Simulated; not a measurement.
# BGeN+ (quartet): trial inputs and their diagnosis

3 inputs are run for BGeN+ (quartet) as typed; the log has to tell whether the result can be used and what must change.

Method: the settings change from run to run; program: unnamed code, Gaussian basis.

29 further runs of the same task are left out: 8 for a known fault of the program, 9 that didn't finish, 12 set aside as unsound or not needed. Runs told in other sessions of the task aren't counted.

### 1 What is computed

The geometry is a PBE0/def2-TZVP stationary point (not a proven minimum) of the parent state, kept for this charge and spin. No spin-orbit coupling is included. The filled d shell of Ge may be among the frozen orbitals whatever the setting's name suggests.

3 atoms, charge 1, spin multiplicity 4.

Atoms are counted from 1 here; the program's logs count them from 0.

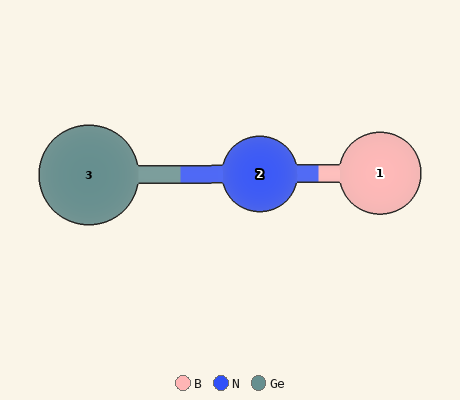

The structure; boron pink, nitrogen blue, germanium teal; atoms are numbered from 1 in the order of the file.

### 2 Attempt 1

File in.yaml:

```yaml
crystal:
  periodic: [false, false, false]
  atoms:
    - {symbol: B, position_ang: [0.000000, 0.000000, -1.444600]}
    - {symbol: N, position_ang: [0.000000, 0.000000, -0.177700]}
    - {symbol: Ge, position_ang: [0.000000, 0.000000, 1.622300]}
basis:
  gaussian: {orbitals: "6-31G*"}
total_charge: 1
magnetization: {spin_polarized: false, initial_magnetization: 3}
correlation: {method: sc_nevpt2, electrons: outside_noble_gas}
accuracy: high
scf: {lower_state_search: off}
output: {forces: true}
```

Run with:

```
$ dft run in.yaml --threads 1 --pin off --events-out ev --progress --plain --max-ram 2393MiB
```

Standard output:

```text
Error: this correlation method needs an active space: name one as the reference
```

Wall time 0.03 s (1 thread of Arm Neoverse N1, shared host).

What is wrong: The run was refused. This method needs an active space and has none. Fix: add an active_space block.

### 3 Attempt 2

File in.yaml:

```yaml
crystal:
  periodic: [false, false, false]
  atoms:
    - {symbol: B, position_ang: [0.000000, 0.000000, -1.444600]}
    - {symbol: N, position_ang: [0.000000, 0.000000, -0.177700]}
    - {symbol: Ge, position_ang: [0.000000, 0.000000, 1.622300]}
basis:
  gaussian: {orbitals: STO-3G}
total_charge: 1
magnetization: {spin_polarized: true, initial_magnetization: 3}
correlation: {method: ccsdt_q_b, electrons: valence}
scf: {omitted_lower_state_checks: [cluster_reference]}
symmetry: c1
output: {forces: true}
```

The command is unchanged.

Standard output:

```text
Error: YAML parse error: error: line 13 column 1: unknown field `symmetry`, expected one of crystal, accuracy, basis, kpoints, hamiltonian, magnetization, projection, total_charge, correlation, batch, efield, external_charges, scf, relax, neb, saddle, md, ramp, phonons, dielectric, real_time, elastic, magnetic_configurations, gw, evaluate, workflow, output, checkpoint, execution
  --> <input>:13:1
   |
11 | correlation: {method: ccsdt_q_b, electrons: valence}
12 | scf: {omitted_lower_state_checks: [cluster_reference]}
13 | symmetry: c1
   | ^ unknown field `symmetry`, expected one of crystal, accuracy, basis, kpoints, hamiltonian, magnetization, projection, total_charge, correlation, batch, efield, external_charges, scf, relax, neb, saddle, md, ramp, phonons, dielectric, real_time, elastic, magnetic_configurations, gw, evaluate, workflow, output, checkpoint, execution
14 | output: {forces: true}
   |
```

Run time: 0.03 s. Hardware: 1 thread of Arm Neoverse N1, shared host.

What is wrong: The run was refused. The input holds a key that the program doesn't read here. To mend it, remove it or spell it as the reference does.

### 4 Attempt 3

File in.yaml:

```yaml
crystal:
  periodic: [false, false, false]
  atoms:
    - {symbol: B, position_ang: [0.000000, 0.000000, -1.444600]}
    - {symbol: N, position_ang: [0.000000, 0.000000, -0.177700]}
    - {symbol: Ge, position_ang: [0.000000, 0.000000, 1.622300]}
basis:
  gaussian: {orbitals: 6-31G, point_charges: [{charge: -1.00, position_ang: [3.626, 0.890, 0.953]}]}
total_charge: 1
correlation: {active_space: {window: {electrons: 5, orbitals: 5}}}
accuracy: high
magnetization: {spin_polarized: true, initial_magnetization: 3}
```

Launched as before.

Standard output:

```text
Error: invalid value for `correlation.active_space`: it starts from restricted Hartree–Fock orbitals; set hamiltonian.xc: hf without magnetization.spin_polarized
```

It took 0.03 s on 1 thread of Arm Neoverse N1, shared host.

Diagnosis: The run was refused. An active space is asked on unrestricted orbitals. Fix: drop spin_polarized: true.

### 5 How the runs ended

| attempt | level | ended | cause | time |
| --- | --- | --- | --- | --- |
| 1 | 'sc_nevpt2'/6-31G* | refused | this method needs an active space and has none | 0.03 s |
| 2 | CCSDT(Q)/B on UHF/STO-3G | refused | the input holds a key that the program doesn't read here | 0.03 s |
| 3 | CASSCF(5,5)/6-31G | refused | an active space is asked on unrestricted orbitals | 0.03 s |

3 refused.
